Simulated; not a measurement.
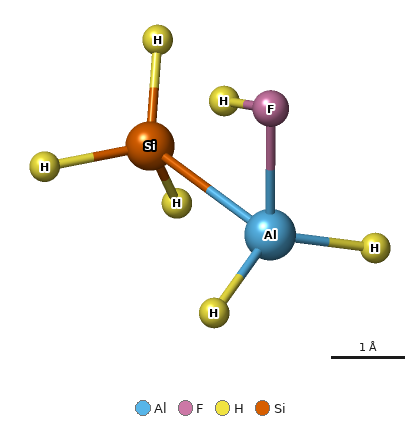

Figure 1. The starting structure (ball-and-stick view, seen at a tilt). Sticks mark near contacts. Bond lengths as drawn: Al–F 1.97 Å, Al–H 1.59 Å, Al–Si 2.60 Å, F–H 1.07 Å and H–Si 1.51 Å.

**Molecular dynamics, with input and output: AlSiH₆F (part 1 of 3)**

System: AlSiH₆F.
Method: RKS PBE/def2-SVP.

It belongs to a series of runs on one base structure; here: dynamics from the highest image of the converged band.

The input:
```yaml
crystal:
  periodic: [false, false, false]
  atoms:
    - { symbol: Al, position_ang: [-0.031122, -0.241767, -0.071863] }
    - { symbol: F, position_ang: [0.04357, 0.337706, 1.809078] }
    - { symbol: H, position_ang: [1.328693, 0.170821, -0.79461] }
    - { symbol: H, position_ang: [-1.503452, 0.064678, -0.598629] }
    - { symbol: Si, position_ang: [0.159662, -2.614765, 0.961858] }
    - { symbol: H, position_ang: [-0.608357, -3.325441, -0.129654] }
    - { symbol: H, position_ang: [1.570342, -3.140622, 0.964024] }
    - { symbol: H, position_ang: [-0.489018, -3.036022, 2.258545] }
    - { symbol: H, position_ang: [0.081483, -0.73129, 1.801451] }
basis:
  gaussian: { orbitals: def2-SVP }
hamiltonian:
  xc: pbe
md:
  timestep: 0.5
  n_steps: 200
  ensemble: nve
  temperature: 100.0
  initial_velocities: maxwell_boltzmann
  seed: 2307
```

Command:
```bash
dft run input.yaml --threads 1 --pin off --max-ram 2048MiB --backend cpu --events-out ev --progress --plain --runs-dir out
```

Output:
```
Engine: dft, aarch64-unknown-linux-gnu
Functional definition: PBE
  parameter kappa = 0.804
  parameter beta = 0.06672455060314922
  exchange = pbe_x(kappa = kappa, mu = beta*pi^2/3)
  correlation = pbe_c(beta = beta)
885 factors; their error is unknown
mean field evaluation 1: about -17269.1384 eV, gradient 2.6e1 eV
mean field evaluation 2: about -17268.3800 eV, gradient 4.0e1 eV
mean field evaluation 4: about -17270.9443 eV, gradient 2.1e0 eV
mean field evaluation 8: about -17270.9595 eV, gradient 1.1e-1 eV
mean field evaluation 16: about -17270.8984 eV, gradient 5.2e-5 eV
mean field -17270.89835332 eV, -634.6938078492 hartree, gradient 5.2e-5 eV, S^2 0.000000; 0 other end points of the search recorded, 0 dependent functions left out
the calculation of the forces begins
reference -17270.89839410 eV, -634.6938093478 hartree; 21, 21 occupied and 59, 59 virtual orbitals, 885 factors
md step     0: t =     0.00 fs  T =   100.0 K  F+E_penalty+E_count = -17270.89835332 eV  E_kin = 0.090482 eV  conserved = -17270.80787132 eV  (26 SCF iters)
these checks for a lower state are left out or cut short: starts, cluster_reference, orbital_swaps, neighbouring_geometries, increment
885 factors; their error is unknown
mean field -17270.89663647 eV, -634.6937447560 hartree, gradient 1.0e-5 eV, S^2 0.000000; 0 other end points of the search recorded, 0 dependent functions left out
the calculation of the forces begins
reference -17270.89667722 eV, -634.6937462535 hartree; 21, 21 occupied and 59, 59 virtual orbitals, 885 factors
md step     1: t =     0.50 fs  T =    98.1 K  F+E_penalty+E_count = -17270.89663647 eV  E_kin = 0.088772 eV  conserved = -17270.80786466 eV  (28 SCF iters)
[... from here on the SCF iterations and repeated set-up lines of each step are left out, up to the last step ...]
md step     2: t =     1.00 fs  T =    92.8 K  F+E_penalty+E_count = -17270.89175267 eV  E_kin = 0.083923 eV  conserved = -17270.80782962 eV  (28 SCF iters)
md step     3: t =     1.50 fs  T =    84.6 K  F+E_penalty+E_count = -17270.88428556 eV  E_kin = 0.076517 eV  conserved = -17270.80776888 eV  (28 SCF iters)
md step     4: t =     2.00 fs  T =    74.6 K  F+E_penalty+E_count = -17270.87521879 eV  E_kin = 0.067528 eV  conserved = -17270.80769073 eV  (28 SCF iters)
md step     5: t =     2.50 fs  T =    64.3 K  F+E_penalty+E_count = -17270.86580243 eV  E_kin = 0.058195 eV  conserved = -17270.80760781 eV  (28 SCF iters)
md step     6: t =     3.00 fs  T =    55.1 K  F+E_penalty+E_count = -17270.85735293 eV  E_kin = 0.049818 eV  conserved = -17270.80753499 eV  (29 SCF iters)
md step     7: t =     3.50 fs  T =    48.1 K  F+E_penalty+E_count = -17270.85102029 eV  E_kin = 0.043534 eV  conserved = -17270.80748627 eV  (22 SCF iters)
md step     8: t =     4.00 fs  T =    44.3 K  F+E_penalty+E_count = -17270.84757189 eV  E_kin = 0.040101 eV  conserved = -17270.80747112 eV  (21 SCF iters)
md step     9: t =     4.50 fs  T =    43.9 K  F+E_penalty+E_count = -17270.84724697 eV  E_kin = 0.039755 eV  conserved = -17270.80749184 eV  (21 SCF iters)
md step    10: t =     5.00 fs  T =    46.6 K  F+E_penalty+E_count = -17270.84972005 eV  E_kin = 0.042177 eV  conserved = -17270.80754320 eV  (21 SCF iters)
md step    11: t =     5.50 fs  T =    51.5 K  F+E_penalty+E_count = -17270.85418187 eV  E_kin = 0.046568 eV  conserved = -17270.80761388 eV  (29 SCF iters)
md step    12: t =     6.00 fs  T =    57.3 K  F+E_penalty+E_count = -17270.85951479 eV  E_kin = 0.051825 eV  conserved = -17270.80768989 eV  (29 SCF iters)
md step    13: t =     6.50 fs  T =    62.7 K  F+E_penalty+E_count = -17270.86451404 eV  E_kin = 0.056757 eV  conserved = -17270.80775678 eV  (29 SCF iters)
md step    14: t =     7.00 fs  T =    66.6 K  F+E_penalty+E_count = -17270.86810702 eV  E_kin = 0.060303 eV  conserved = -17270.80780419 eV  (29 SCF iters)
md step    15: t =     7.50 fs  T =    68.2 K  F+E_penalty+E_count = -17270.86952274 eV  E_kin = 0.061696 eV  conserved = -17270.80782651 eV  (29 SCF iters)
md step    16: t =     8.00 fs  T =    66.9 K  F+E_penalty+E_count = -17270.86839033 eV  E_kin = 0.060568 eV  conserved = -17270.80782184 eV  (29 SCF iters)
md step    17: t =     8.50 fs  T =    63.0 K  F+E_penalty+E_count = -17270.86476542 eV  E_kin = 0.056973 eV  conserved = -17270.80779258 eV  (29 SCF iters)
md step    18: t =     9.00 fs  T =    56.7 K  F+E_penalty+E_count = -17270.85909031 eV  E_kin = 0.051346 eV  conserved = -17270.80774435 eV  (29 SCF iters)
md step    19: t =     9.50 fs  T =    49.1 K  F+E_penalty+E_count = -17270.85210741 eV  E_kin = 0.044422 eV  conserved = -17270.80768534 eV  (26 SCF iters)
md step    20: t =    10.00 fs  T =    41.0 K  F+E_penalty+E_count = -17270.84474136 eV  E_kin = 0.037118 eV  conserved = -17270.80762307 eV  (29 SCF iters)
md step    21: t =    10.50 fs  T =    33.6 K  F+E_penalty+E_count = -17270.83797410 eV  E_kin = 0.030409 eV  conserved = -17270.80756522 eV  (22 SCF iters)
md step    22: t =    11.00 fs  T =    27.9 K  F+E_penalty+E_count = -17270.83272059 eV  E_kin = 0.025202 eV  conserved = -17270.80751836 eV  (21 SCF iters)
md step    23: t =    11.50 fs  T =    24.6 K  F+E_penalty+E_count = -17270.82971980 eV  E_kin = 0.022231 eV  conserved = -17270.80748846 eV  (21 SCF iters)
md step    24: t =    12.00 fs  T =    24.3 K  F+E_penalty+E_count = -17270.82944486 eV  E_kin = 0.021966 eV  conserved = -17270.80747917 eV  (22 SCF iters)
md step    25: t =    12.50 fs  T =    27.1 K  F+E_penalty+E_count = -17270.83204234 eV  E_kin = 0.024550 eV  conserved = -17270.80749250 eV  (29 SCF iters)
md step    26: t =    13.00 fs  T =    32.9 K  F+E_penalty+E_count = -17270.83730185 eV  E_kin = 0.029773 eV  conserved = -17270.80752861 eV  (29 SCF iters)
md step    27: t =    13.50 fs  T =    41.0 K  F+E_penalty+E_count = -17270.84465984 eV  E_kin = 0.037075 eV  conserved = -17270.80758455 eV  (29 SCF iters)
md step    28: t =    14.00 fs  T =    50.4 K  F+E_penalty+E_count = -17270.85324524 eV  E_kin = 0.045590 eV  conserved = -17270.80765533 eV  (29 SCF iters)
md step    29: t =    14.50 fs  T =    59.9 K  F+E_penalty+E_count = -17270.86196752 eV  E_kin = 0.054235 eV  conserved = -17270.80773259 eV  (28 SCF iters)
md step    30: t =    15.00 fs  T =    68.4 K  F+E_penalty+E_count = -17270.86965443 eV  E_kin = 0.061850 eV  conserved = -17270.80780425 eV  (28 SCF iters)
md step    31: t =    15.50 fs  T =    74.5 K  F+E_penalty+E_count = -17270.87524074 eV  E_kin = 0.067383 eV  conserved = -17270.80785742 eV  (28 SCF iters)
md step    32: t =    16.00 fs  T =    77.5 K  F+E_penalty+E_count = -17270.87798456 eV  E_kin = 0.070109 eV  conserved = -17270.80787592 eV  (28 SCF iters)
md step    33: t =    16.50 fs  T =    77.2 K  F+E_penalty+E_count = -17270.87768981 eV  E_kin = 0.069839 eV  conserved = -17270.80785094 eV  (27 SCF iters)
md step    34: t =    17.00 fs  T =    74.1 K  F+E_penalty+E_count = -17270.87484260 eV  E_kin = 0.067060 eV  conserved = -17270.80778235 eV  (27 SCF iters)
md step    35: t =    17.50 fs  T =    69.5 K  F+E_penalty+E_count = -17270.87058958 eV  E_kin = 0.062904 eV  conserved = -17270.80768556 eV  (28 SCF iters)
md step    36: t =    18.00 fs  T =    65.1 K  F+E_penalty+E_count = -17270.86648503 eV  E_kin = 0.058895 eV  conserved = -17270.80758997 eV  (28 SCF iters)
md step    37: t =    18.50 fs  T =    62.5 K  F+E_penalty+E_count = -17270.86403623 eV  E_kin = 0.056507 eV  conserved = -17270.80752886 eV  (28 SCF iters)
md step    38: t =    19.00 fs  T =    62.6 K  F+E_penalty+E_count = -17270.86420000 eV  E_kin = 0.056676 eV  conserved = -17270.80752423 eV  (28 SCF iters)
md step    39: t =    19.50 fs  T =    65.7 K  F+E_penalty+E_count = -17270.86705523 eV  E_kin = 0.059480 eV  conserved = -17270.80757544 eV  (26 SCF iters)
md step    40: t =    20.00 fs  T =    70.9 K  F+E_penalty+E_count = -17270.87181530 eV  E_kin = 0.064155 eV  conserved = -17270.80766009 eV  (27 SCF iters)
md step    41: t =    20.50 fs  T =    76.7 K  F+E_penalty+E_count = -17270.87716683 eV  E_kin = 0.069421 eV  conserved = -17270.80774614 eV  (27 SCF iters)
md step    42: t =    21.00 fs  T =    81.7 K  F+E_penalty+E_count = -17270.88175625 eV  E_kin = 0.073949 eV  conserved = -17270.80780728 eV  (27 SCF iters)
md step    43: t =    21.50 fs  T =    84.8 K  F+E_penalty+E_count = -17270.88460236 eV  E_kin = 0.076772 eV  conserved = -17270.80783058 eV  (27 SCF iters)
md step    44: t =    22.00 fs  T =    85.6 K  F+E_penalty+E_count = -17270.88530561 eV  E_kin = 0.077488 eV  conserved = -17270.80781735 eV  (27 SCF iters)
md step    45: t =    22.50 fs  T =    84.3 K  F+E_penalty+E_count = -17270.88404337 eV  E_kin = 0.076266 eV  conserved = -17270.80777783 eV  (27 SCF iters)
md step    46: t =    23.00 fs  T =    81.5 K  F+E_penalty+E_count = -17270.88142337 eV  E_kin = 0.073699 eV  conserved = -17270.80772453 eV  (28 SCF iters)
md step    47: t =    23.50 fs  T =    78.0 K  F+E_penalty+E_count = -17270.87828359 eV  E_kin = 0.070614 eV  conserved = -17270.80766938 eV  (28 SCF iters)
md step    48: t =    24.00 fs  T =    75.0 K  F+E_penalty+E_count = -17270.87549628 eV  E_kin = 0.067874 eV  conserved = -17270.80762266 eV  (28 SCF iters)
md step    49: t =    24.50 fs  T =    73.2 K  F+E_penalty+E_count = -17270.87380186 eV  E_kin = 0.066210 eV  conserved = -17270.80759222 eV  (27 SCF iters)
md step    50: t =    25.00 fs  T =    73.0 K  F+E_penalty+E_count = -17270.87367906 eV  E_kin = 0.066095 eV  conserved = -17270.80758423 eV  (28 SCF iters)
md step    51: t =    25.50 fs  T =    74.8 K  F+E_penalty+E_count = -17270.87524711 eV  E_kin = 0.067644 eV  conserved = -17270.80760286 eV  (28 SCF iters)
md step    52: t =    26.00 fs  T =    78.0 K  F+E_penalty+E_count = -17270.87820479 eV  E_kin = 0.070556 eV  conserved = -17270.80764887 eV  (27 SCF iters)
md step    53: t =    26.50 fs  T =    81.9 K  F+E_penalty+E_count = -17270.88182731 eV  E_kin = 0.074109 eV  conserved = -17270.80771814 eV  (27 SCF iters)
md step    54: t =    27.00 fs  T =    85.4 K  F+E_penalty+E_count = -17270.88505391 eV  E_kin = 0.077257 eV  conserved = -17270.80779711 eV  (27 SCF iters)
md step    55: t =    27.50 fs  T =    87.1 K  F+E_penalty+E_count = -17270.88671382 eV  E_kin = 0.078852 eV  conserved = -17270.80786209 eV  (27 SCF iters)
md step    56: t =    28.00 fs  T =    86.2 K  F+E_penalty+E_count = -17270.88590222 eV  E_kin = 0.078020 eV  conserved = -17270.80788250 eV  (27 SCF iters)
md step    57: t =    28.50 fs  T =    82.5 K  F+E_penalty+E_count = -17270.88244204 eV  E_kin = 0.074609 eV  conserved = -17270.80783305 eV  (27 SCF iters)
md step    58: t =    29.00 fs  T =    76.8 K  F+E_penalty+E_count = -17270.87723835 eV  E_kin = 0.069524 eV  conserved = -17270.80771408 eV  (27 SCF iters)
md step    59: t =    29.50 fs  T =    71.5 K  F+E_penalty+E_count = -17270.87223379 eV  E_kin = 0.064669 eV  conserved = -17270.80756472 eV  (26 SCF iters)
md step    60: t =    30.00 fs  T =    68.9 K  F+E_penalty+E_count = -17270.86977360 eV  E_kin = 0.062318 eV  conserved = -17270.80745590 eV  (27 SCF iters)
md step    61: t =    30.50 fs  T =    70.8 K  F+E_penalty+E_count = -17270.87153297 eV  E_kin = 0.064083 eV  conserved = -17270.80745020 eV  (28 SCF iters)
md step    62: t =    31.00 fs  T =    77.4 K  F+E_penalty+E_count = -17270.87759122 eV  E_kin = 0.070034 eV  conserved = -17270.80755754 eV  (28 SCF iters)
md step    63: t =    31.50 fs  T =    86.8 K  F+E_penalty+E_count = -17270.88628898 eV  E_kin = 0.078562 eV  conserved = -17270.80772676 eV  (28 SCF iters)
md step    64: t =    32.00 fs  T =    96.3 K  F+E_penalty+E_count = -17270.89500248 eV  E_kin = 0.087125 eV  conserved = -17270.80787757 eV  (27 SCF iters)
md step    65: t =    32.50 fs  T =   103.2 K  F+E_penalty+E_count = -17270.90134736 eV  E_kin = 0.093396 eV  conserved = -17270.80795109 eV  (27 SCF iters)
md step    66: t =    33.00 fs  T =   106.3 K  F+E_penalty+E_count = -17270.90410286 eV  E_kin = 0.096171 eV  conserved = -17270.80793140 eV  (27 SCF iters)
md step    67: t =    33.50 fs  T =   105.7 K  F+E_penalty+E_count = -17270.90348749 eV  E_kin = 0.095647 eV  conserved = -17270.80784071 eV  (27 SCF iters)
md step    68: t =    34.00 fs  T =   102.9 K  F+E_penalty+E_count = -17270.90085025 eV  E_kin = 0.093132 eV  conserved = -17270.80771806 eV  (27 SCF iters)
md step    69: t =    34.50 fs  T =   100.0 K  F+E_penalty+E_count = -17270.89807931 eV  E_kin = 0.090478 eV  conserved = -17270.80760130 eV  (27 SCF iters)
md step    70: t =    35.00 fs  T =    98.9 K  F+E_penalty+E_count = -17270.89700458 eV  E_kin = 0.089486 eV  conserved = -17270.80751837 eV  (27 SCF iters)
md step    71: t =    35.50 fs  T =   101.1 K  F+E_penalty+E_count = -17270.89894126 eV  E_kin = 0.091455 eV  conserved = -17270.80748578 eV  (27 SCF iters)
md step    72: t =    36.00 fs  T =   107.1 K  F+E_penalty+E_count = -17270.90441122 eV  E_kin = 0.096901 eV  conserved = -17270.80751038 eV  (27 SCF iters)
md step    73: t =    36.50 fs  T =   116.5 K  F+E_penalty+E_count = -17270.91302722 eV  E_kin = 0.105436 eV  conserved = -17270.80759083 eV  (27 SCF iters)
md step    74: t =    37.00 fs  T =   128.0 K  F+E_penalty+E_count = -17270.92352577 eV  E_kin = 0.115810 eV  conserved = -17270.80771563 eV  (27 SCF iters)
md step    75: t =    37.50 fs  T =   139.4 K  F+E_penalty+E_count = -17270.93396796 eV  E_kin = 0.126108 eV  conserved = -17270.80786032 eV  (27 SCF iters)
md step    76: t =    38.00 fs  T =   148.3 K  F+E_penalty+E_count = -17270.94215170 eV  E_kin = 0.134166 eV  conserved = -17270.80798527 eV  (27 SCF iters)
md step    77: t =    38.50 fs  T =   152.8 K  F+E_penalty+E_count = -17270.94625985 eV  E_kin = 0.138222 eV  conserved = -17270.80803820 eV  (27 SCF iters)
md step    78: t =    39.00 fs  T =   152.2 K  F+E_penalty+E_count = -17270.94565880 eV  E_kin = 0.137685 eV  conserved = -17270.80797401 eV  (27 SCF iters)
md step    79: t =    39.50 fs  T =   147.8 K  F+E_penalty+E_count = -17270.94153417 eV  E_kin = 0.133743 eV  conserved = -17270.80779094 eV  (25 SCF iters)
md step    80: t =    40.00 fs  T =   142.9 K  F+E_penalty+E_count = -17270.93685326 eV  E_kin = 0.129298 eV  conserved = -17270.80755563 eV  (27 SCF iters)
md step    81: t =    40.50 fs  T =   141.4 K  F+E_penalty+E_count = -17270.93529764 eV  E_kin = 0.127911 eV  conserved = -17270.80738691 eV  (27 SCF iters)
md step    82: t =    41.00 fs  T =   146.0 K  F+E_penalty+E_count = -17270.93946220 eV  E_kin = 0.132078 eV  conserved = -17270.80738391 eV  (27 SCF iters)
md step    83: t =    41.50 fs  T =   156.8 K  F+E_penalty+E_count = -17270.94939284 eV  E_kin = 0.141843 eV  conserved = -17270.80754970 eV  (27 SCF iters)
md step    84: t =    42.00 fs  T =   171.0 K  F+E_penalty+E_count = -17270.96254396 eV  E_kin = 0.154756 eV  conserved = -17270.80778817 eV  (27 SCF iters)
md step    85: t =    42.50 fs  T =   184.8 K  F+E_penalty+E_count = -17270.97520430 eV  E_kin = 0.167227 eV  conserved = -17270.80797714 eV  (26 SCF iters)
md step    86: t =    43.00 fs  T =   194.9 K  F+E_penalty+E_count = -17270.98435041 eV  E_kin = 0.176307 eV  conserved = -17270.80804385 eV  (27 SCF iters)
md step    87: t =    43.50 fs  T =   199.8 K  F+E_penalty+E_count = -17270.98879726 eV  E_kin = 0.180809 eV  conserved = -17270.80798873 eV  (27 SCF iters)
md step    88: t =    44.00 fs  T =   200.5 K  F+E_penalty+E_count = -17270.98926103 eV  E_kin = 0.181402 eV  conserved = -17270.80785924 eV  (27 SCF iters)
md step    89: t =    44.50 fs  T =   198.9 K  F+E_penalty+E_count = -17270.98767316 eV  E_kin = 0.179960 eV  conserved = -17270.80771318 eV  (27 SCF iters)
md step    90: t =    45.00 fs  T =   197.5 K  F+E_penalty+E_count = -17270.98628314 eV  E_kin = 0.178686 eV  conserved = -17270.80759743 eV  (26 SCF iters)
md step    91: t =    45.50 fs  T =   198.2 K  F+E_penalty+E_count = -17270.98690723 eV  E_kin = 0.179367 eV  conserved = -17270.80754038 eV  (27 SCF iters)
md step    92: t =    46.00 fs  T =   202.1 K  F+E_penalty+E_count = -17270.99045331 eV  E_kin = 0.182899 eV  conserved = -17270.80755415 eV  (27 SCF iters)
md step    93: t =    46.50 fs  T =   209.0 K  F+E_penalty+E_count = -17270.99671428 eV  E_kin = 0.189078 eV  conserved = -17270.80763593 eV  (27 SCF iters)
md step    94: t =    47.00 fs  T =   217.3 K  F+E_penalty+E_count = -17271.00440874 eV  E_kin = 0.196639 eV  conserved = -17270.80776926 eV  (26 SCF iters)
md step    95: t =    47.50 fs  T =   225.0 K  F+E_penalty+E_count = -17271.01147188 eV  E_kin = 0.203553 eV  conserved = -17270.80791904 eV  (27 SCF iters)
md step    96: t =    48.00 fs  T =   229.4 K  F+E_penalty+E_count = -17271.01563904 eV  E_kin = 0.207608 eV  conserved = -17270.80803132 eV  (27 SCF iters)
md step    97: t =    48.50 fs  T =   229.1 K  F+E_penalty+E_count = -17271.01530403 eV  E_kin = 0.207260 eV  conserved = -17270.80804443 eV  (27 SCF iters)
md step    98: t =    49.00 fs  T =   223.8 K  F+E_penalty+E_count = -17271.01045253 eV  E_kin = 0.202533 eV  conserved = -17270.80791964 eV  (25 SCF iters)
md step    99: t =    49.50 fs  T =   216.1 K  F+E_penalty+E_count = -17271.00319139 eV  E_kin = 0.195509 eV  conserved = -17270.80768284 eV  (27 SCF iters)
md step   100: t =    50.00 fs  T =   209.8 K  F+E_penalty+E_count = -17270.99727475 eV  E_kin = 0.189834 eV  conserved = -17270.80744105 eV  (26 SCF iters)
md step   101: t =    50.50 fs  T =   209.0 K  F+E_penalty+E_count = -17270.99644170 eV  E_kin = 0.189107 eV  conserved = -17270.80733424 eV  (26 SCF iters)
md step   102: t =    51.00 fs  T =   215.4 K  F+E_penalty+E_count = -17271.00232625 eV  E_kin = 0.194890 eV  conserved = -17270.80743619 eV  (27 SCF iters)
md step   103: t =    51.50 fs  T =   227.3 K  F+E_penalty+E_count = -17271.01336939 eV  E_kin = 0.205675 eV  conserved = -17270.80769466 eV  (27 SCF iters)
md step   104: t =    52.00 fs  T =   240.5 K  F+E_penalty+E_count = -17271.02559106 eV  E_kin = 0.217619 eV  conserved = -17270.80797220 eV  (27 SCF iters)
md step   105: t =    52.50 fs  T =   250.3 K  F+E_penalty+E_count = -17271.03463999 eV  E_kin = 0.226495 eV  conserved = -17270.80814530 eV  (27 SCF iters)
md step   106: t =    53.00 fs  T =   253.7 K  F+E_penalty+E_count = -17271.03769117 eV  E_kin = 0.229523 eV  conserved = -17270.80816839 eV  (27 SCF iters)
```

The PBE/def2-SVP dynamics run behind this (9 atoms in its input) needed 7.8 min (wall time) on one thread of Arm Neoverse V1, with a peak memory of 0.14 GiB. The host was shared, so the time is rough. The program was a development build.
